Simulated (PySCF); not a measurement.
## GaH₂O (charge +1): geometry relaxation

GaH₂O, charge +1, computed with PBE0-D3(BJ)/def2-TZVPD geometry optimisation, gas phase (PySCF 2.14.0).

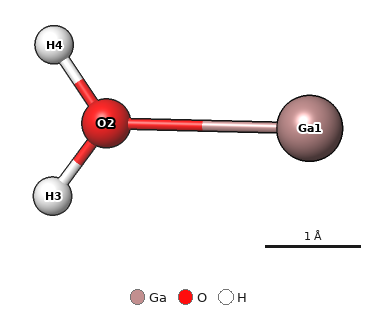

The starting structure (ball-and-stick view, seen at a tilt; atoms are numbered from 1 in the order of the input). Sticks mark near contacts. Bond lengths as drawn: Ga–O 2.24 Å and H–O 0.99 to 1.00 Å.

Input file
```
{"job": {"xc": "PBE0", "basis": "def2-TZVPD", "d3": "d3bj", "grid": 3, "kind": "geom", "shake": 0.01}, "charge": 1, "multiplicity": 1, "parts": [{"atoms": "0-0", "charge": 1, "multiplicity": 1}, {"atoms": "1-3", "charge": 0, "multiplicity": 1}]}
Ga    -0.091342    -0.073380    -0.184959
O     -0.548066     0.717948    -2.227307
H     -1.380208     0.598596    -2.741367
H      0.079883     1.251204    -2.791511
```

The first line tells a small driver script what to run in PySCF; the rest is the geometry in Å.

Run as:
```bash
OMP_NUM_THREADS=1 python <driver script> task.json out
```

Log
```
step   0  E = -2000.75385642  max force = 0.020296
step   1  E = -2000.75398734  max force = 0.010095
step   2  E = -2000.75459275  max force = 0.004151
step   3  E = -2000.75492381  max force = 0.005188
step   4  E = -2000.75505691  max force = 0.002270
step   5  E = -2000.75506439  max force = 0.000456
step   6  E = -2000.75506485  max force = 0.000021
optimisation converged
```

Trajectory as extended XYZ (Å, eV, eV/Å), 7 frames, from step=0 to step=6
```
4
Properties=species:S:1:pos:R:3:forces:R:3 step=0 energy=-54443.28552
Ga   -0.0913   -0.0734   -0.1850   -0.0244   0.0220  -0.0644
O    -0.5481    0.7179   -2.2273    0.2372   0.5806  -1.0436
H    -1.3802    0.5986   -2.7414    0.7807   0.1611   0.3817
H     0.0799    1.2512   -2.7915   -0.9935  -0.7636   0.7263
4
Properties=species:S:1:pos:R:3:forces:R:3 step=1 energy=-54443.28908
Ga    0.3328    0.1459   -0.2761    0.1030   0.0531  -0.0170
O    -0.5435    0.7239   -2.2430   -0.2288  -0.3512   0.5191
H    -1.4417    0.4116   -2.4010   -0.1678  -0.0118  -0.1238
H    -0.2875    1.2127   -3.0251    0.2935   0.3099  -0.3783
4
Properties=species:S:1:pos:R:3:forces:R:3 step=2 energy=-54443.30555
Ga    0.3585    0.1559   -0.2732    0.0571   0.0377  -0.0267
O    -0.5627    0.7078   -2.2287   -0.2135  -0.0254  -0.1383
H    -1.4627    0.4209   -2.4379   -0.0212  -0.0274   0.0379
H    -0.2730    1.2095   -3.0053    0.1775   0.0151   0.1270
4
Properties=species:S:1:pos:R:3:forces:R:3 step=3 energy=-54443.31456
Ga    0.3803    0.1691   -0.2805    0.0208   0.0192  -0.0211
O    -0.5854    0.6936   -2.2207   -0.1458   0.0670  -0.2668
H    -1.4840    0.4265   -2.4679    0.0723  -0.0055   0.0754
H    -0.2509    1.2049   -2.9762    0.0526  -0.0806   0.2125
4
Properties=species:S:1:pos:R:3:forces:R:3 step=4 energy=-54443.31818
Ga    0.3957    0.1811   -0.2915   -0.0030   0.0010  -0.0050
O    -0.6049    0.6831   -2.2169   -0.0172   0.0499  -0.1167
H    -1.4990    0.4306   -2.4893    0.0343  -0.0026   0.0354
H    -0.2317    1.1992   -2.9475   -0.0141  -0.0483   0.0864
4
Properties=species:S:1:pos:R:3:forces:R:3 step=5 energy=-54443.31839
Ga    0.3954    0.1819   -0.2934   -0.0022  -0.0002  -0.0018
O    -0.6059    0.6833   -2.2178   -0.0013   0.0113  -0.0235
H    -1.4995    0.4301   -2.4887    0.0086  -0.0004   0.0080
H    -0.2299    1.1989   -2.9453   -0.0052  -0.0108   0.0172
4
Properties=species:S:1:pos:R:3:forces:R:3 step=6 energy=-54443.31840
Ga    0.3945    0.1816   -0.2937   -0.0007   0.0001  -0.0009
O    -0.6054    0.6838   -2.2183    0.0006   0.0000   0.0011
H    -1.4990    0.4297   -2.4875    0.0002   0.0000   0.0000
H    -0.2300    1.1990   -2.9457    0.0000  -0.0001  -0.0001
```

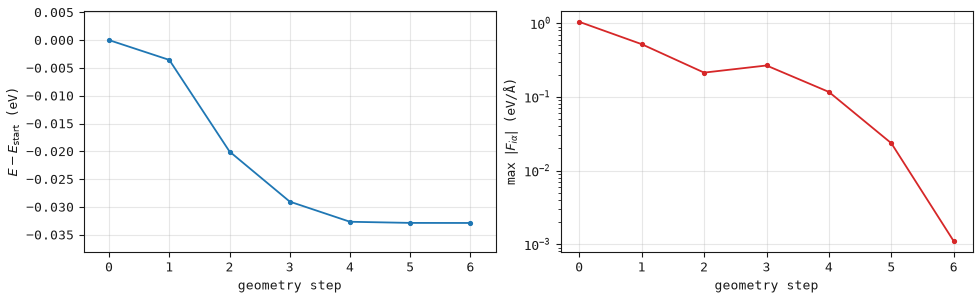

Progress of the relaxation, step by step (steps are counted from 0).

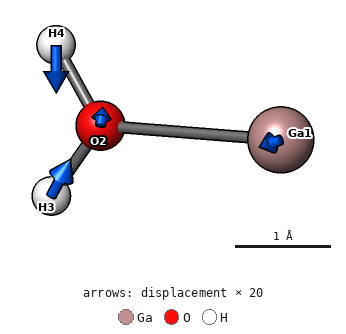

The starting structure with the displacements as blue arrows, magnified 20 times (ball-and-stick view, seen at a tilt). The two geometries are laid on each other by the best rigid fit. The largest move after the best rigid fit is that of H4, 0.026 Å. Largest moves by element: H 0.026 Å, Ga 0.014 Å, O 0.011 Å. Among the contacts that change: O2–H4 0.998 → 0.967 Å, O2–H3 0.985 → 0.967 Å, Ga1–O2 2.237 → 2.226 Å. The energy falls by 0.033 eV in 6 geometry steps. The largest force component goes from 1 to 0.0011 eV/Å. (Atoms are counted from 1 in the order of the input.)

Key numbers

| quantity | value |
| --- | --- |
| outcome | converged |
| total energy | −2000.755065 hartree |
| point group | C2v |
| hardware | 1 CPU thread, shared host |
| wall time | 23 s |
| peak memory | 0.48 GiB |

Hardware used: one thread of Arm Neoverse V1. The machine was shared with other jobs.
